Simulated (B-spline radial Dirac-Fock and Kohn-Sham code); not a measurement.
Neutral nobelium, configuration [Rn] 5f14 6d2, which is not the ground configuration. Level of theory: the spherical Dirac–Fock density (average of configuration), S by Waller and Hartree; calculated with a radial B-spline solver.

What should this plot look like? The X-ray form factor f and the incoherent scattering function S against sin θ/λ.

f starts at 102, the number of electrons, falls to half near sin θ/λ = 0.70 Å⁻¹, and is 61.8 at sin θ/λ = 0.50 Å⁻¹ and 40.1 at sin θ/λ = 1.00 Å⁻¹. S rises from 0 to 27.8 at sin θ/λ = 0.50 Å⁻¹ and tends to 102. The initial fall is set by Σ⟨r²⟩ = 107 bohr².

The result:

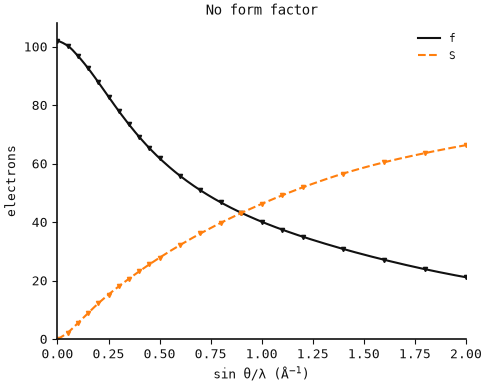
